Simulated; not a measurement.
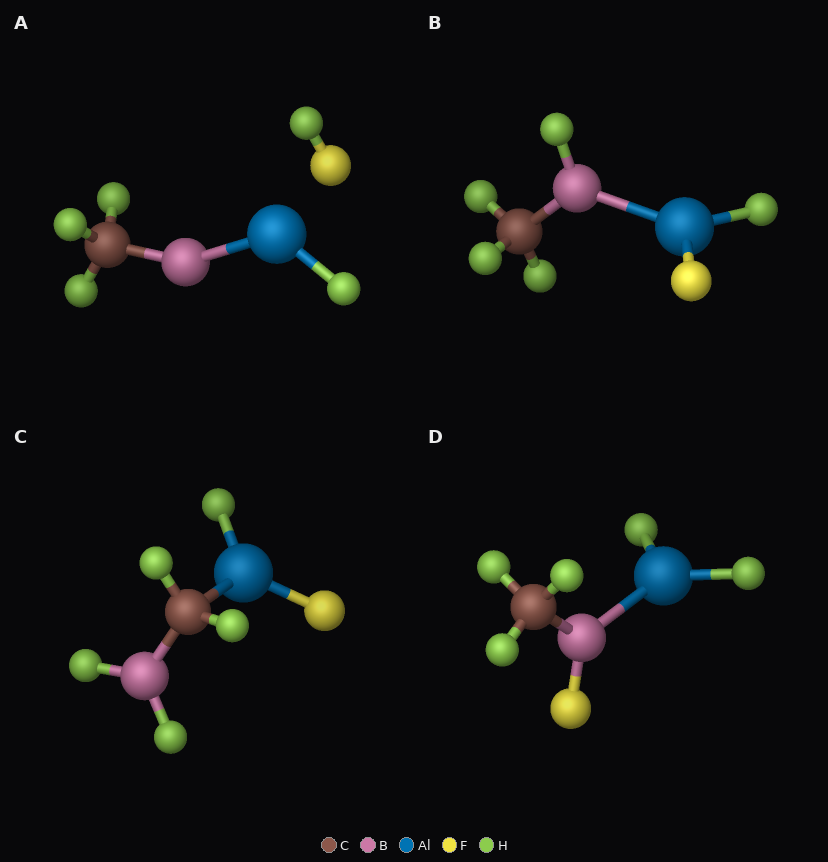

4 stationary structures of one formula. Geometries: PBE0-D4/def2-TZVP. Electronic energies: RHF-CCSD(T) (frozen core)/def2-TZVPP, without zero-point energy. No frequency run is at hand to confirm each as a minimum. Each is one conformer, not always the lowest.

**Rank them by energy, lowest first.**

C is lowest; B lies 71.6 kJ/mol above it, D lies 119.2 kJ/mol above it, A lies 478.7 kJ/mol above it.

Timing: 4 timed runs behind this (CCSD(T)/def2-TZVPP; inputs of 9 atoms) took 49 to 63 s of wall time each, on 2 threads of AMD EPYC 7R32. The hosts were shared with other jobs. The program was a development build.
